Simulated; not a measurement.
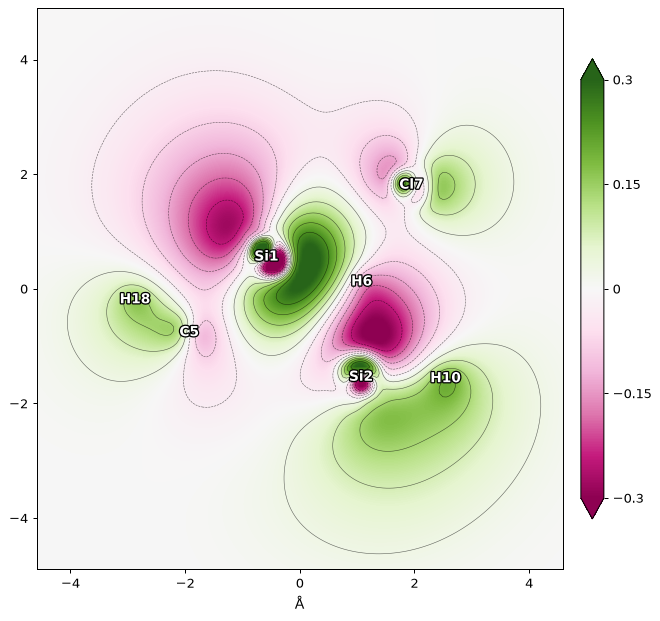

CH₁₃Si₄···Cl. One frontier orbital on the plane of atoms Si1, C5 and H18 (values in Å⁻³ᐟ²; the overall sign is arbitrary).

A transition-state structure; geometry: PBE0-D4/def2-TZVP.

Level of theory: RKS PBE0-D4/def2-TZVPP.

```xyz
19

Si   -0.2542   -0.0537   -0.2657
Si    1.8584   -0.1827    1.3590
Si   -0.1714    1.8733   -1.5746
Si   -2.2078   -0.6640    0.8495
C     0.5682   -1.5285   -1.1182
H     0.4656    0.6786    1.1119
Cl   -0.7685    2.0679    1.5206
H     2.8564   -0.0285    0.2778
H     1.6411   -1.5990    1.7288
H     2.1887    0.6494    2.5359
H    -1.4742    2.5732   -1.5278
H     0.9513    2.7293   -1.1220
H     0.1063    1.4615   -2.9858
H    -2.6585   -1.9823    0.3044
H    -1.9170   -0.8446    2.2923
H    -3.2645    0.3421    0.6046
H     0.6365   -2.4202   -0.4928
H    -0.1042   -1.7655   -1.9527
H     1.5477   -1.3063   -1.5451
```

### Which orbital is it: HOMO or LUMO?

The LUMO, at −1.83 eV. It lies mainly on Si1 (about 35 %), Si2 (about 20 %), Si3 (about 10 %) and Si4 (about 10 %).

Cost: the PBE0-D4/def2-TZVPP run behind this (19 atoms in its input) took 17 s on one NVIDIA H100 GPU, with 4 threads of AMD EPYC 7R13. The host and GPU were shared, so the time is rough. The program was a development build.
